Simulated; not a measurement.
**162-atom supercell of alpha-quartz SiO2**

Aim: the perfect cell at several levels of theory (PBEsol, HSE06 and r²SCAN), as the reference that defects and stacks are counted from.

Method: density functional theory, PAW datasets, plane waves.

## Step 1: The starting cell

162 atoms (54 Si, 108 O); a = 14.852 Å, b = 14.852 Å, c = 10.886 Å, α = 90.00°, β = 90.00°, γ = 120.00°.

Steps to follow: (2) PBEsol single point at the Γ point alone, on 1 × NVIDIA GB300 with 8 threads of Arm Neoverse-V2; (3) HSE06 single point at the Γ point alone, on 1 × NVIDIA GB300 with 8 threads of Arm Neoverse-V2; (4) r²SCAN single point at the Γ point alone, on 1 × NVIDIA GB300 with 8 threads of Arm Neoverse-V2.

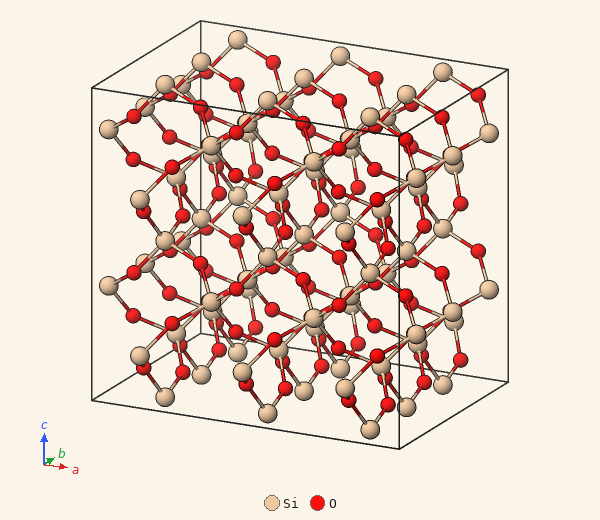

The starting cell, seen slightly off an axis (silicon light orange, oxygen red). Atoms on faces are repeated.

## Step 2: PBEsol on the given atoms

The input, in.yaml:

```yaml
crystal:
  lattice:
    - [14.852458, 0.000000, 0.000000]
    - [-7.426229, 12.862606, 0.000000]
    - [0.000000, 0.000000, 10.885880]
  atoms:
    - { symbol: Si, position: [0.156905, 0.000000, 0.166667] }
    - { symbol: Si, position: [0.156905, 0.000000, 0.666667] }
    - { symbol: Si, position: [0.156905, 0.333333, 0.166667] }
    - { symbol: Si, position: [0.156905, 0.333333, 0.666667] }
    - { symbol: Si, position: [0.156905, 0.666667, 0.166667] }
    - { symbol: Si, position: [0.156905, 0.666667, 0.666667] }
    - { symbol: Si, position: [0.490238, 0.000000, 0.166667] }
    - { symbol: Si, position: [0.490238, 0.000000, 0.666667] }
    - { symbol: Si, position: [0.490238, 0.333333, 0.166667] }
    - { symbol: Si, position: [0.490238, 0.333333, 0.666667] }
    - { symbol: Si, position: [0.490238, 0.666667, 0.166667] }
    - { symbol: Si, position: [0.490238, 0.666667, 0.666667] }
    - { symbol: Si, position: [0.823571, 0.000000, 0.166667] }
    - { symbol: Si, position: [0.823571, 0.000000, 0.666667] }
    - { symbol: Si, position: [0.823571, 0.333333, 0.166667] }
    - { symbol: Si, position: [0.823571, 0.333333, 0.666667] }
    - { symbol: Si, position: [0.823571, 0.666667, 0.166667] }
    - { symbol: Si, position: [0.823571, 0.666667, 0.666667] }
    - { symbol: Si, position: [0.000000, 0.156905, 0.333333] }
    - { symbol: Si, position: [0.000000, 0.156905, 0.833333] }
    - { symbol: Si, position: [0.000000, 0.490238, 0.333333] }
    - { symbol: Si, position: [0.000000, 0.490238, 0.833333] }
    - { symbol: Si, position: [0.000000, 0.823571, 0.333333] }
    - { symbol: Si, position: [0.000000, 0.823571, 0.833333] }
    - { symbol: Si, position: [0.333333, 0.156905, 0.333333] }
    - { symbol: Si, position: [0.333333, 0.156905, 0.833333] }
    - { symbol: Si, position: [0.333333, 0.490238, 0.333333] }
    - { symbol: Si, position: [0.333333, 0.490238, 0.833333] }
    - { symbol: Si, position: [0.333333, 0.823571, 0.333333] }
    - { symbol: Si, position: [0.333333, 0.823571, 0.833333] }
    - { symbol: Si, position: [0.666667, 0.156905, 0.333333] }
    - { symbol: Si, position: [0.666667, 0.156905, 0.833333] }
    - { symbol: Si, position: [0.666667, 0.490238, 0.333333] }
    - { symbol: Si, position: [0.666667, 0.490238, 0.833333] }
    - { symbol: Si, position: [0.666667, 0.823571, 0.333333] }
    - { symbol: Si, position: [0.666667, 0.823571, 0.833333] }
    - { symbol: Si, position: [0.176429, 0.176429, 0.000000] }
    - { symbol: Si, position: [0.176429, 0.176429, 0.500000] }
    - { symbol: Si, position: [0.176429, 0.509762, 0.000000] }
    - { symbol: Si, position: [0.176429, 0.509762, 0.500000] }
    - { symbol: Si, position: [0.176429, 0.843095, 0.000000] }
    - { symbol: Si, position: [0.176429, 0.843095, 0.500000] }
    - { symbol: Si, position: [0.509762, 0.176429, 0.000000] }
    - { symbol: Si, position: [0.509762, 0.176429, 0.500000] }
    - { symbol: Si, position: [0.509762, 0.509762, 0.000000] }
    - { symbol: Si, position: [0.509762, 0.509762, 0.500000] }
    - { symbol: Si, position: [0.509762, 0.843095, 0.000000] }
    - { symbol: Si, position: [0.509762, 0.843095, 0.500000] }
    - { symbol: Si, position: [0.843095, 0.176429, 0.000000] }
    - { symbol: Si, position: [0.843095, 0.176429, 0.500000] }
    - { symbol: Si, position: [0.843095, 0.509762, 0.000000] }
    - { symbol: Si, position: [0.843095, 0.509762, 0.500000] }
    - { symbol: Si, position: [0.843095, 0.843095, 0.000000] }
    - { symbol: Si, position: [0.843095, 0.843095, 0.500000] }
    - { symbol: O, position: [0.137556, 0.088808, 0.107060] }
    - { symbol: O, position: [0.137556, 0.088808, 0.607060] }
    - { symbol: O, position: [0.137556, 0.422142, 0.107060] }
    - { symbol: O, position: [0.137556, 0.422142, 0.607060] }
    - { symbol: O, position: [0.137556, 0.755475, 0.107060] }
    - { symbol: O, position: [0.137556, 0.755475, 0.607060] }
    - { symbol: O, position: [0.470890, 0.088808, 0.107060] }
    - { symbol: O, position: [0.470890, 0.088808, 0.607060] }
    - { symbol: O, position: [0.470890, 0.422142, 0.107060] }
    - { symbol: O, position: [0.470890, 0.422142, 0.607060] }
    - { symbol: O, position: [0.470890, 0.755475, 0.107060] }
    - { symbol: O, position: [0.470890, 0.755475, 0.607060] }
    - { symbol: O, position: [0.804223, 0.088808, 0.107060] }
    - { symbol: O, position: [0.804223, 0.088808, 0.607060] }
    - { symbol: O, position: [0.804223, 0.422142, 0.107060] }
    - { symbol: O, position: [0.804223, 0.422142, 0.607060] }
    - { symbol: O, position: [0.804223, 0.755475, 0.107060] }
    - { symbol: O, position: [0.804223, 0.755475, 0.607060] }
    - { symbol: O, position: [0.244525, 0.048748, 0.273727] }
    - { symbol: O, position: [0.244525, 0.048748, 0.773727] }
    - { symbol: O, position: [0.244525, 0.382081, 0.273727] }
    - { symbol: O, position: [0.244525, 0.382081, 0.773727] }
    - { symbol: O, position: [0.244525, 0.715415, 0.273727] }
    - { symbol: O, position: [0.244525, 0.715415, 0.773727] }
    - { symbol: O, position: [0.577858, 0.048748, 0.273727] }
    - { symbol: O, position: [0.577858, 0.048748, 0.773727] }
    - { symbol: O, position: [0.577858, 0.382081, 0.273727] }
    - { symbol: O, position: [0.577858, 0.382081, 0.773727] }
    - { symbol: O, position: [0.577858, 0.715415, 0.273727] }
    - { symbol: O, position: [0.577858, 0.715415, 0.773727] }
    - { symbol: O, position: [0.911192, 0.048748, 0.273727] }
    - { symbol: O, position: [0.911192, 0.048748, 0.773727] }
    - { symbol: O, position: [0.911192, 0.382081, 0.273727] }
    - { symbol: O, position: [0.911192, 0.382081, 0.773727] }
    - { symbol: O, position: [0.911192, 0.715415, 0.273727] }
    - { symbol: O, position: [0.911192, 0.715415, 0.773727] }
    - { symbol: O, position: [0.284585, 0.195777, 0.440394] }
    - { symbol: O, position: [0.284585, 0.195777, 0.940394] }
    - { symbol: O, position: [0.284585, 0.529110, 0.440394] }
    - { symbol: O, position: [0.284585, 0.529110, 0.940394] }
    - { symbol: O, position: [0.284585, 0.862444, 0.440394] }
    - { symbol: O, position: [0.284585, 0.862444, 0.940394] }
    - { symbol: O, position: [0.617919, 0.195777, 0.440394] }
    - { symbol: O, position: [0.617919, 0.195777, 0.940394] }
    - { symbol: O, position: [0.617919, 0.529110, 0.440394] }
    - { symbol: O, position: [0.617919, 0.529110, 0.940394] }
    - { symbol: O, position: [0.617919, 0.862444, 0.440394] }
    - { symbol: O, position: [0.617919, 0.862444, 0.940394] }
    - { symbol: O, position: [0.951252, 0.195777, 0.440394] }
    - { symbol: O, position: [0.951252, 0.195777, 0.940394] }
    - { symbol: O, position: [0.951252, 0.529110, 0.440394] }
    - { symbol: O, position: [0.951252, 0.529110, 0.940394] }
    - { symbol: O, position: [0.951252, 0.862444, 0.440394] }
    - { symbol: O, position: [0.951252, 0.862444, 0.940394] }
    - { symbol: O, position: [0.088808, 0.137556, 0.392940] }
    - { symbol: O, position: [0.088808, 0.137556, 0.892940] }
    - { symbol: O, position: [0.088808, 0.470890, 0.392940] }
    - { symbol: O, position: [0.088808, 0.470890, 0.892940] }
    - { symbol: O, position: [0.088808, 0.804223, 0.392940] }
    - { symbol: O, position: [0.088808, 0.804223, 0.892940] }
    - { symbol: O, position: [0.422142, 0.137556, 0.392940] }
    - { symbol: O, position: [0.422142, 0.137556, 0.892940] }
    - { symbol: O, position: [0.422142, 0.470890, 0.392940] }
    - { symbol: O, position: [0.422142, 0.470890, 0.892940] }
    - { symbol: O, position: [0.422142, 0.804223, 0.392940] }
    - { symbol: O, position: [0.422142, 0.804223, 0.892940] }
    - { symbol: O, position: [0.755475, 0.137556, 0.392940] }
    - { symbol: O, position: [0.755475, 0.137556, 0.892940] }
    - { symbol: O, position: [0.755475, 0.470890, 0.392940] }
    - { symbol: O, position: [0.755475, 0.470890, 0.892940] }
    - { symbol: O, position: [0.755475, 0.804223, 0.392940] }
    - { symbol: O, position: [0.755475, 0.804223, 0.892940] }
    - { symbol: O, position: [0.048748, 0.244525, 0.226273] }
    - { symbol: O, position: [0.048748, 0.244525, 0.726273] }
    - { symbol: O, position: [0.048748, 0.577858, 0.226273] }
    - { symbol: O, position: [0.048748, 0.577858, 0.726273] }
    - { symbol: O, position: [0.048748, 0.911192, 0.226273] }
    - { symbol: O, position: [0.048748, 0.911192, 0.726273] }
    - { symbol: O, position: [0.382081, 0.244525, 0.226273] }
    - { symbol: O, position: [0.382081, 0.244525, 0.726273] }
    - { symbol: O, position: [0.382081, 0.577858, 0.226273] }
    - { symbol: O, position: [0.382081, 0.577858, 0.726273] }
    - { symbol: O, position: [0.382081, 0.911192, 0.226273] }
    - { symbol: O, position: [0.382081, 0.911192, 0.726273] }
    - { symbol: O, position: [0.715415, 0.244525, 0.226273] }
    - { symbol: O, position: [0.715415, 0.244525, 0.726273] }
    - { symbol: O, position: [0.715415, 0.577858, 0.226273] }
    - { symbol: O, position: [0.715415, 0.577858, 0.726273] }
    - { symbol: O, position: [0.715415, 0.911192, 0.226273] }
    - { symbol: O, position: [0.715415, 0.911192, 0.726273] }
    - { symbol: O, position: [0.195777, 0.284585, 0.059606] }
    - { symbol: O, position: [0.195777, 0.284585, 0.559606] }
    - { symbol: O, position: [0.195777, 0.617919, 0.059606] }
    - { symbol: O, position: [0.195777, 0.617919, 0.559606] }
    - { symbol: O, position: [0.195777, 0.951252, 0.059606] }
    - { symbol: O, position: [0.195777, 0.951252, 0.559606] }
    - { symbol: O, position: [0.529110, 0.284585, 0.059606] }
    - { symbol: O, position: [0.529110, 0.284585, 0.559606] }
    - { symbol: O, position: [0.529110, 0.617919, 0.059606] }
    - { symbol: O, position: [0.529110, 0.617919, 0.559606] }
    - { symbol: O, position: [0.529110, 0.951252, 0.059606] }
    - { symbol: O, position: [0.529110, 0.951252, 0.559606] }
    - { symbol: O, position: [0.862444, 0.284585, 0.059606] }
    - { symbol: O, position: [0.862444, 0.284585, 0.559606] }
    - { symbol: O, position: [0.862444, 0.617919, 0.059606] }
    - { symbol: O, position: [0.862444, 0.617919, 0.559606] }
    - { symbol: O, position: [0.862444, 0.951252, 0.059606] }
    - { symbol: O, position: [0.862444, 0.951252, 0.559606] }
kpoints:
  mp_grid: { grid: [1, 1, 1] }
hamiltonian:
  xc: pbesol
scf:
  occupations: { method: fermi_dirac, width: 0.01 }
output:
  forces: true
  eigenvalues: true
  stress: true
  populations: true
  eigenstates: { kpoints: [[0, 0, 0]], e_range: [-6.0, 6.0], localisation: true }
```

From the report of the run (the log itself wasn't saved):

```csv
item,value
plane waves,40615
k points,1
bands,594
electrons,864
SCF iterations,7
free energy (eV),-94317.1414
E at zero smearing (eV),-94317.1414
Fermi energy (eV),5.126
largest force (eV/Å),0.005 on atom 73
pressure (GPa),-0.01
```

It took 5.8 s on 1 × NVIDIA GB300 with 8 threads of Arm Neoverse-V2, shared host; peak host memory 2.6 GiB.

Spacing of the frontier levels at the Γ point alone: 5.72 eV (2.263 to 7.982 eV).

The states next to the gap (eigenstates.tsv), from the top filled level:

```csv
level (eV),spin,filling,atoms sharing it,main element,its share,largest atom
-0.09,both,2.00,64.9,O,0.97,–
-0.09,both,2.00,67.5,O,0.97,–
-0.09,both,2.00,68.0,O,0.97,–
-0.09,both,2.00,72.9,O,0.97,–
-0.09,both,2.00,115.5,O,0.97,–
0.00,both,2.00,105.1,O,0.97,–
0.00,both,2.00,105.1,O,0.97,–
5.72,both,0.00,155.9,O,0.76,–
```

## Step 3: HSE06 single point

in.yaml: that of step 2 with these lines changed.

```diff
@@ -171,3 +171,3 @@
 hamiltonian:
-  xc: pbesol
+  xc: hse06
 scf:
@@ -177,3 +177,2 @@
   eigenvalues: true
-  stress: true
   populations: true
```

From the report of the run (the log itself wasn't saved):

```csv
item,value
plane waves,40615
k points,1
bands,594
electrons,864
SCF iterations,12
outer exchange loops,2
free energy (eV),-95818.3784
E at zero smearing (eV),-95818.3784
Fermi energy (eV),4.855
largest force (eV/Å),0.244 on atom 55
```

Wall time 1.9 min (1 × NVIDIA GB300 with 8 threads of Arm Neoverse-V2, shared host); peak host memory 7.9 GiB.

Top filled level 1.016 eV, lowest empty level 8.687 eV: 7.67 eV apart at the Γ point alone.

Frontier states and how far they spread:

```csv
level (eV),spin,filling,atoms sharing it,main element,its share,largest atom
-0.10,both,2.00,62.3,O,0.97,–
-0.10,both,2.00,66.0,O,0.97,–
-0.10,both,2.00,66.3,O,0.97,–
-0.10,both,2.00,76.5,O,0.97,–
-0.10,both,2.00,78.3,O,0.97,–
0.00,both,2.00,111.9,O,0.97,–
0.00,both,2.00,111.9,O,0.97,–
7.67,both,0.00,154.4,O,0.77,–
```

## Step 4: r²SCAN on the same atoms

in.yaml: that of step 3 with these lines changed.

```diff
@@ -171,3 +171,3 @@
 hamiltonian:
-  xc: hse06
+  xc: r2scan
 scf:
```

The log of this run was not kept. Its report gave:

```csv
item,value
plane waves,52767
k points,1
bands,594
electrons,864
SCF iterations,8
free energy (eV),-96124.9743
E at zero smearing (eV),-96124.9743
Fermi energy (eV),5.137
largest force (eV/Å),0.171 on atom 55
```

Run time: 9.6 s. Hardware: 1 × NVIDIA GB300 with 8 threads of Arm Neoverse-V2, shared host; peak host memory 5.6 GiB.

Spacing of the frontier levels at the Γ point alone: 6.49 eV (1.889 to 8.377 eV).

The states next to the gap (eigenstates.tsv), from the top filled level:

```csv
level (eV),spin,filling,atoms sharing it,main element,its share,largest atom
-0.09,both,2.00,63.6,O,0.97,–
-0.09,both,2.00,65.5,O,0.97,–
-0.09,both,2.00,69.2,O,0.97,–
-0.09,both,2.00,69.4,O,0.97,–
-0.09,both,2.00,69.5,O,0.97,–
0.00,both,2.00,105.1,O,0.97,–
0.00,both,2.00,105.1,O,0.97,–
6.49,both,0.00,154.4,O,0.77,–
```

## Step 5: Outcome

| level | time | top filled to lowest empty (eV) | energy (eV/atom) | pressure (GPa) |
| --- | --- | --- | --- | --- |
| PBEsol | 5.8 s (GPU) | 5.72 | -582.2046 | -0.01 |
| HSE06 | 1.9 min (GPU) | 7.67 | -591.4715 | - |
| r²SCAN | 9.6 s (GPU) | 6.49 | -593.3640 | - |

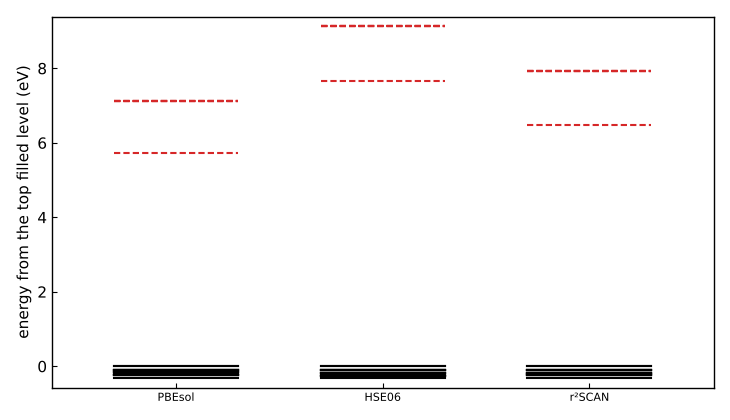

Levels near the gap by PBEsol, HSE06, r²SCAN: filled black, empty red and dashed.

**What this shows.** At the same k points, PBEsol gives a spacing 1.95 eV smaller and r²SCAN gives a spacing 1.18 eV smaller than the 7.67 eV of HSE06. The HSE06 single point took about 20 times as long as the PBEsol one on the same kind of device. With one k point the spacing samples only the states that fold onto it, so it can exceed the gap over the zone.
